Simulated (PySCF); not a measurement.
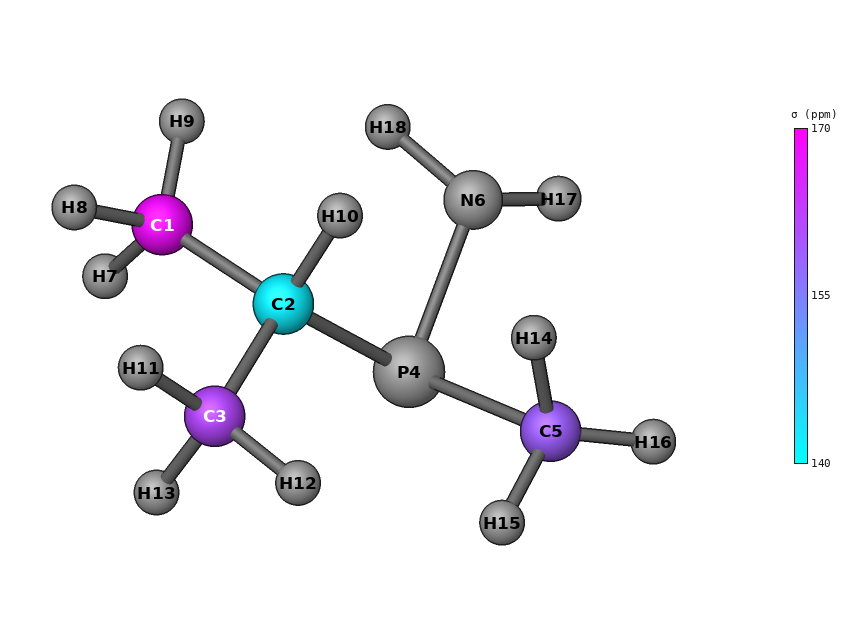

Atoms are coloured by their isotropic NMR shieldings (C only, the others grey). Geometry: a distorted geometry made from a computed GFN2-xTB structure, not a minimum. Properties computed with GIAO PBE0/pcSseg-1 NMR shielding, non-relativistic, gas phase (PySCF 2.14.0).

List the isotropic NMR shieldings of the C atoms.

```json
{"atom": "C1", "σ (ppm)": "168.5"}
{"atom": "C2", "σ (ppm)": "141.9"}
{"atom": "C3", "σ (ppm)": "161.3"}
{"atom": "C5", "σ (ppm)": "158.7"}
```

The PBE0/pcSseg-1 NMR shielding run behind this (18 atoms in its input) took 52 s on one thread (processor not recorded).
